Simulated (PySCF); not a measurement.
## Electronic structure of C6H17NSi in real space

| atom | x (Å) | y (Å) | z (Å) |
| --- | --- | --- | --- |
| C | 1.7239 | -0.0204 | 1.7270 |
| N | 1.7215 | 0.1726 | 0.2979 |
| C | 3.0482 | 0.4508 | -0.1924 |
| Si | 0.3671 | 0.7850 | -0.5713 |
| C | -1.2610 | -0.1487 | -0.1902 |
| C | -2.2133 | 0.1114 | -1.3583 |
| C | -1.9414 | 0.3555 | 1.0825 |
| C | -1.0295 | -1.6552 | -0.0822 |
| H | 0.7247 | -0.2572 | 2.0760 |
| H | 2.0740 | 0.8735 | 2.2588 |
| H | 2.3906 | -0.8487 | 1.9859 |
| H | 3.7251 | -0.3582 | 0.0946 |
| H | 3.0307 | 0.5273 | -1.2749 |
| H | 3.4448 | 1.3888 | 0.2147 |
| H | 0.7307 | 0.5496 | -1.9733 |
| H | 0.1003 | 2.2285 | -0.3908 |
| H | -3.1691 | -0.3855 | -1.1902 |
| H | -1.7957 | -0.2623 | -2.2899 |
| H | -2.4001 | 1.1768 | -1.4741 |
| H | -1.3392 | 0.1599 | 1.9669 |
| H | -2.9040 | -0.1389 | 1.2198 |
| H | -2.1192 | 1.4274 | 1.0247 |
| H | -0.5716 | -2.0362 | -0.9926 |
| H | -1.9753 | -2.1776 | 0.0684 |
| H | -0.3731 | -1.8939 | 0.7509 |

Geometry: GFN2-xTB.

All numbers below come from PBE0/pcSseg-1, SCF density, gas phase, non-relativistic (PySCF).

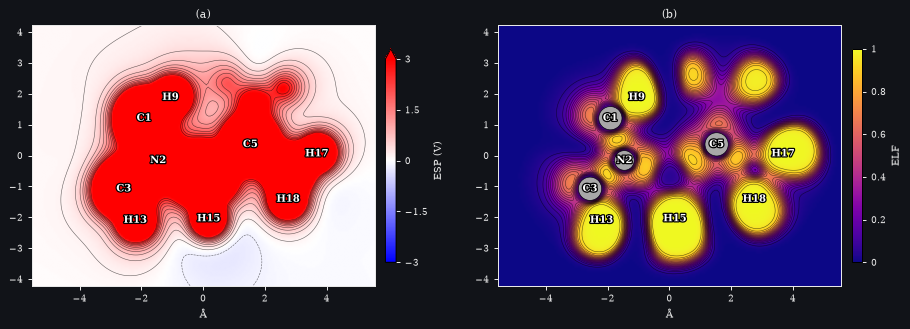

Figure 1. (a) electrostatic potential; (b) ELF on the plane of atoms N2, C1 and H9. Grey discs cover the atomic cores in the ELF map.

Q: What does the map show?

A: Atoms in the plane: C, N and H. C–N (1.44 Å): the ELF peaks at about 0.90 between the atoms (a shared electron pair). C–H (1.08 Å): the ELF climbs to about 1 towards the hydrogen, as it does in any bond to H: a covalent bond by its length. The potential has no marked negative region in this plane.

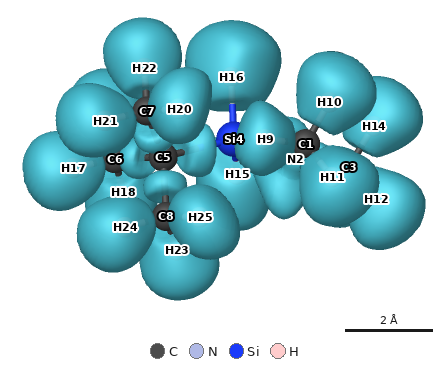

Figure 2. Isosurface of the electron localisation function at 0.75 (cyan), seen from one side. Only the valence region is drawn (cores and ρ < 0.01 e/Å³ removed).

Q: Identify the bonds, lone pairs and shells in this picture.

A: The surface consists of three regions between bonded C–C atoms (shared pairs), one region between bonded C–Si atoms (shared pairs), 17 regions around hydrogen nuclei and one region on N in which the atom's valence shell and bonds are merged.


 C–C (1.53 Å): the ELF peaks at about 0.95 between the atoms, as expected for localised, covalent bonding.

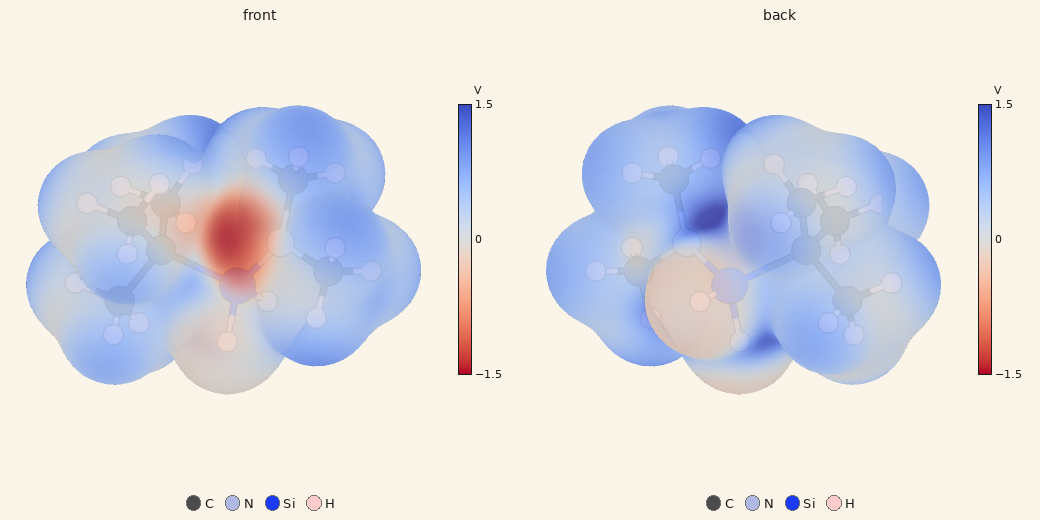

Figure 3. The electrostatic potential painted on the density surface at 0.004 e/bohr³, seen from the front and from behind; red is negative and blue positive.

Q: Which sites attract a positive test charge, and which a negative one?

A: A positive charge is drawn to the negative regions and a negative charge to the positive ones. The most negative region (about −1.3 V) lies over N2, the most positive (about +1.4 V) over Si4. N2 is a likely acceptor of a hydrogen bond.

The PBE0/pcSseg-1 NMR shielding run behind this (25 atoms in its input) needed 2.5 min of wall time on one thread (processor not recorded).
